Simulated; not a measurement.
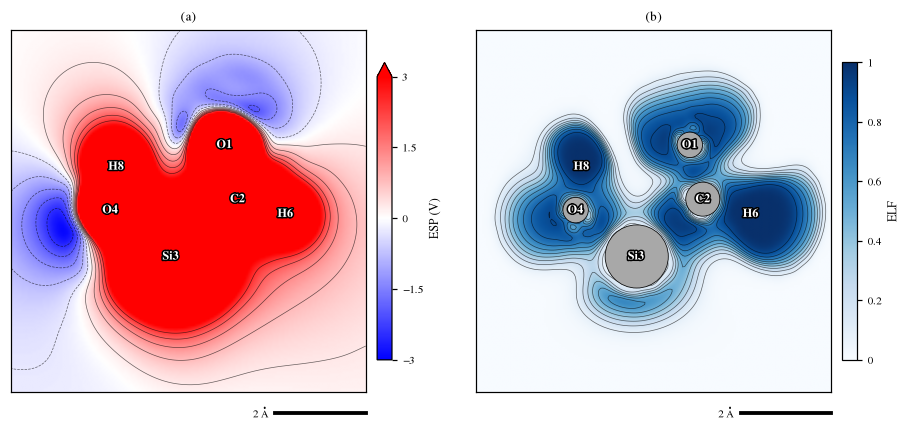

Figure 1: CH4O2SSi. (a) electrostatic potential; (b) electron localisation function on the plane of atoms O1, C2 and Si3. Grey discs cover the atomic cores in the ELF map.

The calculation used RKS CAM-B3LYP-D4/6-31G.

Input file:

```
crystal:
  periodic: [false, false, false]
  atoms:
    - { symbol: O, position_ang: [-2.0254, 0.4133, -0.2215] }
    - { symbol: C, position_ang: [-0.9894, 0.9185, -0.5511] }
    - { symbol: Si, position_ang: [0.4987, -0.1683, -0.3833] }
    - { symbol: O, position_ang: [0.2335, -1.755, -0.0773] }
    - { symbol: S, position_ang: [1.6898, 0.4876, 1.2939] }
    - { symbol: H, position_ang: [-0.8347, 1.9562, -0.9382] }
    - { symbol: H, position_ang: [1.4233, -0.0937, -1.568] }
    - { symbol: H, position_ang: [-0.738, -1.9, 0.1369] }
    - { symbol: H, position_ang: [0.8308, 0.095, 2.2916] }
basis:
  gaussian: { orbitals: "6-31G" }
hamiltonian:
  xc: cam_b3lyp
  dispersion: d4
relax:
  f_tol: 0.015
  max_steps: 40
output:
  orbitals: {}
```

Command:

```sh
dft run input.yaml --threads 1 --pin off --max-ram 2048MiB --backend cpu --events-out ev --progress --plain --runs-dir out
```

The fields are those of the relaxed geometry.

What does the map show?

Answer. The plane passes through O, C, Si and H nuclei. C–O (1.24 Å): the ELF peaks at about 0.90 between the atoms (a polar covalent bond). Si–O (1.70 Å): the ELF peaks at about 0.85 between the atoms, as expected for a polar covalent bond. C–Si (1.94 Å): the ELF peaks at about 0.95 between the atoms (a shared electron pair). O–H (0.97 Å): the ELF climbs to about 1 towards the hydrogen, as it does in any bond to H; an ordinary covalent bond to hydrogen. C–H (1.10 Å): the ELF climbs to about 1 towards the hydrogen (a covalent bond by its length). The ELF also peaks beside O4 and O1, away from the bonds: lone-pair regions. Outside the dense part of the molecule the potential is most negative (−2.9 V) near O4.

Cost: the CAM-B3LYP-D4/6-31G relaxation behind this (9 atoms in its input) took 48 s on one thread (processor not recorded). The program was a development build.
